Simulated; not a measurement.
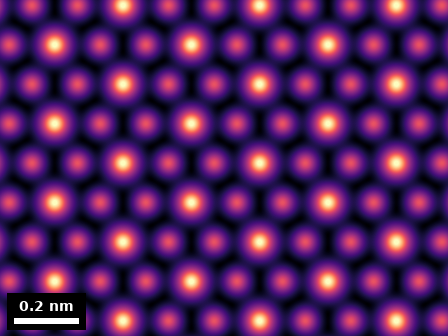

Map of the projected electrostatic potential of C (P6_3/mmc, No. 194) along [001]. Computed as the sum of neutral-atom potentials (tabulated electron scattering factors, B = 0.5 Å²) projected along the beam and smoothed by 0.25 Å; brighter is more positive. The display is stretched by a gamma of 0.6; percentages refer to the linear signal. Structure: the end point of a relaxation at fixed volume with DFT PBE, spin-orbit coupling, plane waves, PAW.

What can be read from this image?

Answer. The columns repeat on a hexagonal net with a repeat of 2.47 Å (plane group p6mm). The brightest columns hold 2 C per repeat; in falling brightness follow 1 C (about 45 %). Brightness is counted from the darkest point of the image. The shortest distance between visible columns is 1.42 Å in projection. Along the beam the structure repeats every 7.95 Å (by the cell; the image doesn't show it).

| column | atoms along the beam per repeat | peak brightness |
| --- | --- | --- |
| C | 2 C | 100 % |
| C | 1 C | 45 % |

What mean inner potential do neutral atoms give for this crystal?

Answer. About 11 V (the sum of the forward scattering factors over the cell volume; bonding usually lowers the true value).

Time and hardware: a run of the PBE fixed-volume relaxation with spin-orbit coupling behind this (4 atoms in its input) took 14 s of wall time on 4 threads (processor not recorded). The program was a development build.
